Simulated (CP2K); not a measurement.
# Core excitations of piperazine at the N K edge

Piperazine (C₄H₁₀N₂) as a free molecule: its N 1s excitations, computed by linear-response time-dependent DFT in CP2K (PBE with 45 % exact exchange, aug-cc-pVDZ basis) at a relaxed geometry; the core level is corrected by the GW2X method. Each line is drawn as a Gaussian of 0.4 eV full width. The dashed line marks the ionisation threshold.

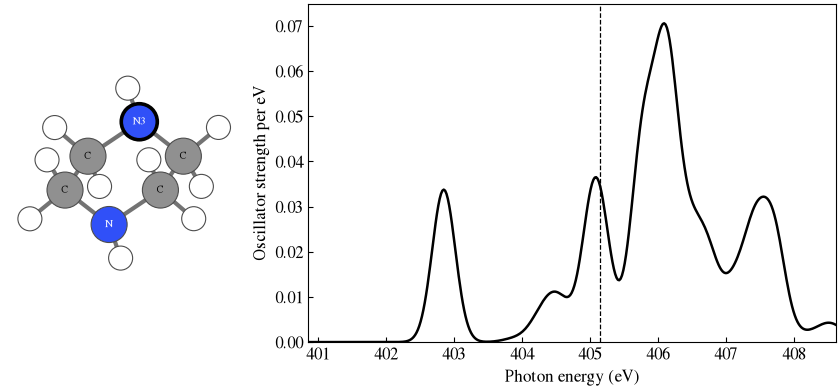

The first maximum lies at 402.9 eV, 2.3 eV below the threshold at 405.1 eV. N3 stands for two atoms with the same bonds; the curves are for one atom. N 1s lines computed in this way usually lie within about 1 eV of measured ones; vibrations are left out. Above the threshold the continuum is cut into single lines by the finite basis, so their positions mean little.

Cost of the run (CP2K, core-level spectrum, PBEh(45%), all-electron, C4H10N2, 16 atoms, basis aug-cc-pVDZ): 58 s of wall time on 2 threads of Arm Neoverse N1, shared host.
